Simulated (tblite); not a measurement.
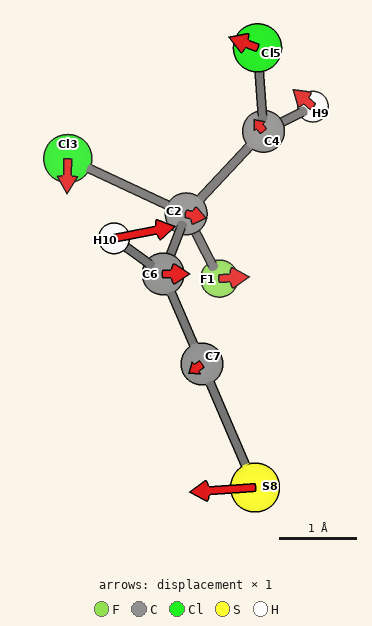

A relaxation of C4H2Cl2FS (multiplicity 2). The starting structure is drawn; red arrows show the displacements, at their true length. The two geometries are superimposed by the best rigid fit.

Style: ball-and-stick. Shown from a free direction.

The calculation used GFN2-xTB geometry optimisation, gas phase in tblite 0.8.0. 

What happened in the run?

Answer. After 67 geometry steps the energy has fallen by 27.6 kcal/mol. S8 moves most after the best rigid fit: 0.92 Å. By element the largest moves are S 0.92 Å, H 0.86 Å, Cl 0.48 Å, F 0.43 Å, C 0.39 Å. Near-neighbour distances that change, for instance: C7–S8 1.797 → 1.546 Å, C2–Cl3 1.798 → 1.995 Å, C2–C4 1.486 → 1.434 Å, C4–Cl5 1.717 → 1.675 Å. Bond angles that change, for instance: F1–C2–Cl3 106.6° → 101.6°, Cl3–C2–C4 109.6° → 105.2°, C4–C2–C6 113.7° → 118.0°. Groups turn about C2–C6 by about 45°. The run took 1.7 s on 1 thread of Intel(R) Xeon(R) Processor @ 2.50GHz, with other jobs on the host.
